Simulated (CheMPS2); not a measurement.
# A workflow on C2H2BF (SMILES BC#CF)

We compute the energy (singlet C2H2BF, DMRG-CASCI(10 orbitals)/6-31G), then a single-point energy (doublet C2H2BF+, DMRG-CASCI(10 orbitals)/6-31G), then a single-point energy (triplet C2H2BF, DMRG-CASCI(10 orbitals)/6-31G) of C2H2BF. 

The calculation is run with CheMPS2 1.8.12.

## (1) Starting point

The species is C2H2BF (6 atoms), meant as a singlet with charge 0. As SMILES, `BC#CF`. The shape is that of a GFN2-xTB optimisation.

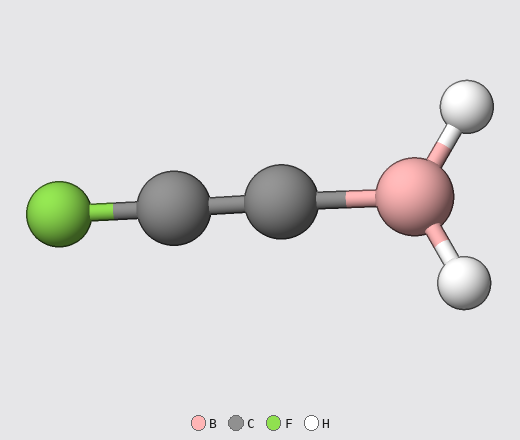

The structure, seen from a chosen angle (boron pink, carbon grey, fluorine green, hydrogen white).

## (2) A single-point energy at DMRG-CASCI(10 orbitals)/6-31G (ground state) (run 1)

File prepare.py:

```python
from pyscf import ao2mo, gto, mcscf, mp, scf
from pyscf.tools import fcidump

mol = gto.M(atom="""
B     -1.26462362     1.71787443    -0.60441000
C      0.34585768    -0.45963809     0.19484966
C      1.64122714    -2.23520585     0.79309916
F      3.02987348    -4.11896044     1.44365627
H     -2.00730488     1.79308553    -2.68188042
H     -1.74501090     3.30284442     0.85468533
""", basis="6-31g", unit="bohr", charge=0, spin=0, verbose=3, max_memory=2000)
print("basis functions = %d" % (mol.nao))
mf = scf.RHF(mol)
mf.conv_tol = 1e-10
mf.max_cycle = 200
mf.kernel()
if not mf.converged:
    mf = mf.newton().run(mf.mo_coeff, mf.mo_occ)
print("E(HF) = %.10f" % (mf.e_tot))
# natural orbitals of MP2 give a compact matrix product state
occ_no, mo = mcscf.addons.make_natural_orbitals(mp.MP2(mf, frozen=4).run())
mf.mo_coeff = mo
# FCIDUMP for the DMRG program
cas = mcscf.CASCI(mf, 10, 10)
h1, ecore = cas.get_h1eff()
fcidump.from_integrals("FCIDUMP", h1, cas.get_h2eff(), 10, 10, nuc=ecore, ms=0)
# FCI check
ci = mcscf.CASCI(mf, 10, (5, 5))
ci.fix_spin_(ss=0)
ci.fcisolver.conv_tol = 1e-10
ci.fcisolver.max_cycle = 200
ci.kernel()
print(f"FCI energy = {ci.e_tot:.10f}")
```

File chemps2.input:

```
FCIDUMP = FCIDUMP
GROUP = 0
MULTIPLICITY = 1
NELECTRONS = 10
IRREP = 0
EXCITATION = 0
SWEEP_STATES = 25, 50, 75, 100, 100
SWEEP_ENERGY_CONV = 1e-05, 1e-05, 1e-05, 1e-05, 1e-07
SWEEP_MAX_SWEEPS = 2, 2, 3, 2, 6
SWEEP_NOISE_PREFAC = 0.5, 0.05, 0.05, 0.005, 0.0
SWEEP_DVDSON_RTOL = 1e-04, 1e-04, 1e-04, 1e-04, 1e-05
NOCC = 0
NACT = 10
NVIR = 0
MOLCAS_FIEDLER = FALSE
PRINT_CORR = TRUE
TMP_FOLDER = .
```

On the command line:

```bash
python prepare.py && chemps2 --file=chemps2.input
```

Standard output:

```text
$ python prepare.py
basis functions = 40
converged SCF energy = -200.844387102836
E(HF) = -200.8443871028
E(RMP2) = -201.189471713051  E_corr = -0.345084610215699
E(SCS-RMP2) = -201.18389178137  E_corr = -0.339504678534181
CASCI E = -200.961700704420  E(CI) = -24.2805628615479  S^2 = 0.0000000
FCI energy = -200.9617007044

$ chemps2 --file=chemps2.input

Running chemps2 version 1.8.12 () with the following options:

   FCIDUMP            = FCIDUMP
   GROUP              = c1
   MULTIPLICITY       = 1
   NELECTRONS         = 10
   IRREP              = A
   EXCITATION         = 0
   SWEEP_STATES       = [ 25 ; 50 ; 75 ; 100 ; 100 ]
   SWEEP_ENERGY_CONV  = [ 1e-05 ; 1e-05 ; 1e-05 ; 1e-05 ; 1e-07 ]
   SWEEP_MAX_SWEEPS   = [ 2 ; 2 ; 3 ; 2 ; 6 ]
   SWEEP_NOISE_PREFAC = [ 0.5 ; 0.05 ; 0.05 ; 0.005 ; 0 ]
   SWEEP_DVDSON_RTOL  = [ 0.0001 ; 0.0001 ; 0.0001 ; 0.0001 ; 1e-05 ]
   NOCC               = [ 0 ]
   NACT               = [ 10 ]
   NVIR               = [ 0 ]
   MOLCAS_2RDM        =
   MOLCAS_3RDM        =
   MOLCAS_F4RDM       =
   MOLCAS_FOCK        =
   MOLCAS_FIEDLER     = FALSE
   MOLCAS_MPS         = FALSE
   MOLCAS_STATE_AVG   = FALSE
   PRINT_CORR         = TRUE
   TMP_FOLDER         = .

CheMPS2::Hamiltonian : Reading FCIDUMP file FCIDUMP
CheMPS2::Hamiltonian : Finished reading FCIDUMP file FCIDUMP

   CheMPS2: a spin-adapted implementation of DMRG for ab initio quantum chemistry

   Stats: nIt(DAVIDSON) = 13
Energy at sites (8, 9) is -197.421804069172
   Stats: nIt(DAVIDSON) = 24
Energy at sites (7, 8) is -198.78875100795
   Stats: nIt(DAVIDSON) = 10
Energy at sites (6, 7) is -200.449920508902
   Stats: nIt(DAVIDSON) = 7
Energy at sites (5, 6) is -200.853848262095
   Stats: nIt(DAVIDSON) = 6
Energy at sites (4, 5) is -200.876433591744
   Stats: nIt(DAVIDSON) = 6
Energy at sites (3, 4) is -200.876419226746
   Stats: nIt(DAVIDSON) = 5
Energy at sites (2, 3) is -200.875988799022
   Stats: nIt(DAVIDSON) = 1
Energy at sites (1, 2) is -200.875988713299
******************************************************************
***  Information on left sweep 0 of instruction 0:
***     Elapsed wall time        = 0.422247 seconds
***     Minimum energy           = -200.876433591744
***     Maximum discarded weight = 0
******************************************************************
   Stats: nIt(DAVIDSON) = 1
Energy at sites (0, 1) is -200.875988713299
   Stats: nIt(DAVIDSON) = 1
Energy at sites (1, 2) is -200.875988713299
   Stats: nIt(DAVIDSON) = 2
Energy at sites (2, 3) is -200.875988797732
   Stats: nIt(DAVIDSON) = 6
Energy at sites (3, 4) is -200.876653954076
   Stats: nIt(DAVIDSON) = 8
Energy at sites (4, 5) is -200.911917315451
   Stats: nIt(DAVIDSON) = 7
Energy at sites (5, 6) is -200.927861287266
   Stats: nIt(DAVIDSON) = 4
Energy at sites (6, 7) is -200.92792716128
   Stats: nIt(DAVIDSON) = 1
Energy at sites (7, 8) is -200.927927160113
******************************************************************
***  Information on right sweep 0 of instruction 0:
***     Elapsed wall time        = 0.204653 seconds
***     Minimum energy           = -200.92792716128
***     Maximum discarded weight = 1.15730346508827e-05
***     Energy difference with respect to previous leftright sweep = 200.927927160113
******************************************************************
[... 8 site updates ...]
******************************************************************
***  Information on left sweep 1 of instruction 0:
***     Elapsed wall time        = 0.103671 seconds
***     Minimum energy           = -200.955939369551
***     Maximum discarded weight = 0.000428293299148362
******************************************************************
[... 8 site updates ...]
******************************************************************
***  Information on right sweep 1 of instruction 0:
***     Elapsed wall time        = 0.091969 seconds
***     Minimum energy           = -200.957322632369
***     Maximum discarded weight = 0.00062402836329097
***     Energy difference with respect to previous leftright sweep = 0.0281403460053298
******************************************************************
***  Information on completed instruction 0:
***     The reduced virtual dimension DSU(2)               = 25
***     The total number of reduced MPS variables          = 1496
***     Minimum energy encountered during all instructions = -200.957322632369
***     Minimum energy encountered during the last sweep   = -200.957322632369
***     Maximum discarded weight during the last sweep     = 0.00062402836329097
******************************************************************
[... 8 site updates ...]
******************************************************************
***  Information on left sweep 0 of instruction 1:
***     Elapsed wall time        = 0.117902 seconds
***     Minimum energy           = -200.959347332376
***     Maximum discarded weight = 1.04020114355063e-05
******************************************************************
[... 8 site updates ...]
******************************************************************
***  Information on right sweep 0 of instruction 1:
***     Elapsed wall time        = 0.164612 seconds
***     Minimum energy           = -200.960876778175
***     Maximum discarded weight = 7.63388904053093e-05
[... 6 lines left out ...]
***     Minimum energy           = -200.961134433804
***     Maximum discarded weight = 0.000101944257654646
[... 5 lines left out ...]
***     Minimum energy           = -200.961254094428
***     Maximum discarded weight = 0.000111780873091572
[... 7 lines left out ...]
***     Maximum discarded weight during the last sweep     = 0.000111780873091572
[... 5 lines left out ...]
***     Minimum energy           = -200.961358982218
***     Maximum discarded weight = 1.58309663101934e-05
[... 5 lines left out ...]
***     Minimum energy           = -200.961563298906
***     Maximum discarded weight = 3.64214834012581e-05
[... 6 lines left out ...]
***     Minimum energy           = -200.961577314144
***     Maximum discarded weight = 3.9162322888551e-05
[... 5 lines left out ...]
***     Minimum energy           = -200.961608953623
***     Maximum discarded weight = 4.20156281689723e-05
[... 6 lines left out ...]
***     Minimum energy           = -200.961608861172
***     Maximum discarded weight = 4.19820028865672e-05
[... 5 lines left out ...]
***     Minimum energy           = -200.961630930818
***     Maximum discarded weight = 4.34168605879921e-05
[... 7 lines left out ...]
***     Maximum discarded weight during the last sweep     = 4.34168605879921e-05
[... 5 lines left out ...]
***     Minimum energy           = -200.961632730003
***     Maximum discarded weight = 9.71478133848027e-06
[... 5 lines left out ...]
***     Minimum energy           = -200.961679042648
***     Maximum discarded weight = 1.32955156773312e-05
[... 6 lines left out ...]
***     Minimum energy           = -200.961679946326
***     Maximum discarded weight = 1.34833054189104e-05
[... 5 lines left out ...]
***     Minimum energy           = -200.96168213829
***     Maximum discarded weight = 1.34525678342603e-05
[... 7 lines left out ...]
***     Maximum discarded weight during the last sweep     = 1.34525678342603e-05
[... 5 lines left out ...]
***     Minimum energy           = -200.961682159923
***     Maximum discarded weight = 1.34587251910633e-05
[... 5 lines left out ...]
***     Minimum energy           = -200.961684474925
***     Maximum discarded weight = 1.39421201852973e-05
[... 6 lines left out ...]
***     Minimum energy           = -200.961684471059
***     Maximum discarded weight = 1.39416850168203e-05
[... 5 lines left out ...]
***     Minimum energy           = -200.961688402824
***     Maximum discarded weight = 1.49325633920587e-05
[... 6 lines left out ...]
***     Minimum energy           = -200.96168841651
***     Maximum discarded weight = 1.49357278335405e-05
[... 5 lines left out ...]
***     Minimum energy           = -200.961689079801
***     Maximum discarded weight = 1.46805884712065e-05
***     Energy difference with respect to previous leftright sweep = 2.72467136142041e-06
******************************************************************
[... 8 site updates ...]
******************************************************************
***  Information on left sweep 3 of instruction 4:
***     Elapsed wall time        = 0.312041 seconds
***     Minimum energy           = -200.961689053992
***     Maximum discarded weight = 1.46718470800652e-05
******************************************************************
[... 8 site updates ...]
******************************************************************
***  Information on right sweep 3 of instruction 4:
***     Elapsed wall time        = 0.307483 seconds
***     Minimum energy           = -200.961689260408
***     Maximum discarded weight = 1.46364715751953e-05
***     Energy difference with respect to previous leftright sweep = 4.81906198501747e-07
******************************************************************
[... 8 site updates ...]
******************************************************************
***  Information on left sweep 4 of instruction 4:
***     Elapsed wall time        = 0.310114 seconds
***     Minimum energy           = -200.961689262533
***     Maximum discarded weight = 1.46376967773944e-05
******************************************************************
[... 8 site updates ...]
******************************************************************
***  Information on right sweep 4 of instruction 4:
***     Elapsed wall time        = 0.319087 seconds
***     Minimum energy           = -200.961689289206
***     Maximum discarded weight = 1.46513983362333e-05
***     Energy difference with respect to previous leftright sweep = 1.88737203643541e-09
******************************************************************
***  Information on completed instruction 4:
***     The reduced virtual dimension DSU(2)               = 100
***     The total number of reduced MPS variables          = 10873
***     Minimum energy encountered during all instructions = -200.961689289206
***     Minimum energy encountered during the last sweep   = -200.961689289206
***     Maximum discarded weight during the last sweep     = 1.46513983362333e-05
******************************************************************
********************************************
***  2-RDM and Correlations calculation  ***
********************************************
   N(N-1)                     = 90
   Double trace of DMRG 2-RDM = 90.0000000000002
   Econst + 0.5 * trace(2DM-A * Ham) = -200.961634745866
   NOON of irrep A = [ 1.99238375911525 , 1.989870418418 , 1.97528553116766 , 1.94851658851735 , 1.94058961850475 , 0.0586992012518434 , 0.058230593224273 , 0.0282034145113788 , 0.00717879019583575 , 0.00104208509366347 ].
   Single-orbital entropies (Hamiltonian index order is used!) = [ 0.0529614910273309 , 0.0663436405562851 , 0.105197182438644 , 0.220580030346917 , 0.202084537630467 , 0.233427685139904 , 0.214387076250011 , 0.122802113427988 , 0.0453749304370002 , 0.0164637013695692 ].
   Idistance(0) = 1.23707795785499
   Idistance(1) = 3.33458120135558
   Idistance(2) = 12.6627019909457
***************************************************
***  Timing information 2-RDM and Correlations  ***
***************************************************
***     Elapsed wall time        = 0.081201 seconds
***************************************************
--------------------------------------------------------
Spin correlation function = 4 * ( < S_i^z S_j^z > - < S_i^z > * < S_j^z > )
Hamiltonian index order is used!

   Columns 1 to 8

    0.006972   -0.000389   -0.000809   -0.000018   -0.000197   -0.006442   -0.000052    0.000805
   -0.000389    0.008262   -0.001896   -0.001729   -0.001262    0.000699    0.000553   -0.003722
   -0.000809   -0.001896    0.010753   -0.000181   -0.000023    0.000538   -0.000072   -0.005438
[... 6 lines of this table left out ...]
    0.000032    0.000076    0.000046   -0.001241    0.000082   -0.000169   -0.000644   -0.000146

   Columns 9 to 10

    0.000097    0.000032
   -0.000592    0.000076
   -0.002918    0.000046
[... 6 lines of this table left out ...]
   -0.000034    0.001997

--------------------------------------------------------
Spin-flip correlation function = < S_i^+ S_j^- > + < S_i^- S_j^+ >
Hamiltonian index order is used!

   Columns 1 to 8

    0.006972   -0.000389   -0.000809   -0.000018   -0.000197   -0.006442   -0.000052    0.000805
   -0.000389    0.008262   -0.001896   -0.001729   -0.001262    0.000699    0.000553   -0.003722
   -0.000809   -0.001896    0.010753   -0.000181   -0.000023    0.000538   -0.000072   -0.005438
[... 6 lines of this table left out ...]
    0.000032    0.000076    0.000046   -0.001241    0.000082   -0.000169   -0.000644   -0.000146

   Columns 9 to 10

    0.000097    0.000032
   -0.000592    0.000076
   -0.002918    0.000046
[... 6 lines of this table left out ...]
   -0.000034    0.001997

--------------------------------------------------------
Density correlation function = < n_i n_j > - < n_i > * < n_j >
Hamiltonian index order is used!

   Columns 1 to 8

    0.010132    0.000719    0.004793    0.000269   -0.000185   -0.009017   -0.000006   -0.005722
    0.000719    0.015074    0.002248    0.002823    0.002311   -0.004786   -0.004088   -0.010271
    0.004793    0.002248    0.035543    0.002061    0.001658   -0.006513   -0.001613   -0.031138
[... 6 lines of this table left out ...]
   -0.000386   -0.000340   -0.000541   -0.002542   -0.000317    0.000579    0.000532    0.000584

   Columns 9 to 10

   -0.000595   -0.000386
   -0.003690   -0.000340
   -0.006498   -0.000541
[... 6 lines of this table left out ...]
    0.000188    0.002243

--------------------------------------------------------
Singlet diradical correlation function = < d_i,up d_j,down > + < d_i,down d_j,up > - < d_i,up > * < d_j,down > - < d_i,down > * < d_j,up >
Hamiltonian index order is used!

   Columns 1 to 8

   -0.000024    0.000554    0.002723    0.000145    0.000122    0.006494    0.000028    0.002000
    0.000554   -0.000034    0.002085    0.002151    0.001705    0.001037    0.000895    0.004750
    0.002723    0.002085   -0.000058    0.001012    0.000807    0.002734    0.000735    0.006063
[... 6 lines of this table left out ...]
    0.000123    0.000099    0.000228    0.001269    0.000090    0.000347    0.000623    0.000358

   Columns 9 to 10

    0.000218    0.000123
    0.001128    0.000099
    0.003058    0.000228
[... 6 lines of this table left out ...]
    0.000110   -0.000002

--------------------------------------------------------
Two-orbital mutual information = 0.5 * ( s1(i) + s1(j) - s2(i,j) ) * ( 1 - delta(i,j) )
Hamiltonian index order is used!

   Columns 1 to 8

    0           0.001068    0.009525    0.000113    0.001075    0.022072    0.000021    0.010267
    0.001068    0           0.005946    0.004269    0.003423    0.005270    0.004416    0.018584
    0.009525    0.005946    0           0.001495    0.001184    0.008052    0.000949    0.047833
[... 6 lines of this table left out ...]
    0.000503    0.000351    0.000673    0.004097    0.000200    0.000498    0.002386    0.000775

   Columns 9 to 10

    0.000582    0.000503
    0.005642    0.000351
    0.011379    0.000673
[... 4 lines of this table left out ...]
    0.004905    0.000775
    0           0.000224
    0.000224    0

--------------------------------------------------------
```

Run time: 7.7 s. Hardware: 1 thread of Intel Xeon 6975P-C (Granite Rapids), shared host; peak memory 0.13 GiB.

(Part 1 of 3 ends here.)
